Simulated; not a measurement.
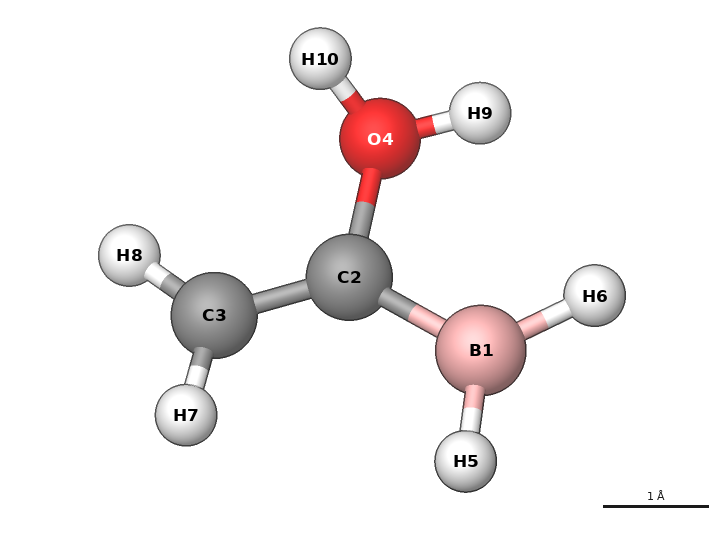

The species has charge +1 and is a spin singlet. The geometry was computed by an optimisation with PBE-D4/def2-SVP. No frequency run is at hand to confirm it as a minimum.

Estimate the angles C2–B1–H5, C2–B1–H6, B1–C2–C3, B1–C2–O4, C3–C2–O4, C2–C3–H7, C2–C3–H8, C2–O4–H9, C2–O4–H10.

| angle | degrees |
| --- | --- |
| C2–B1–H5 | 117.9 |
| C2–B1–H6 | 119.6 |
| B1–C2–C3 | 132.1 |
| B1–C2–O4 | 113.7 |
| C3–C2–O4 | 114.1 |
| C2–C3–H7 | 117.2 |
| C2–C3–H8 | 125.2 |
| C2–O4–H9 | 110.9 |
| C2–O4–H10 | 115.9 |

Run time: the run behind this (10 atoms in its input) took 17 s on 2 threads of AMD EPYC 7B13. The host was shared, so the time is rough. The program was a development build.
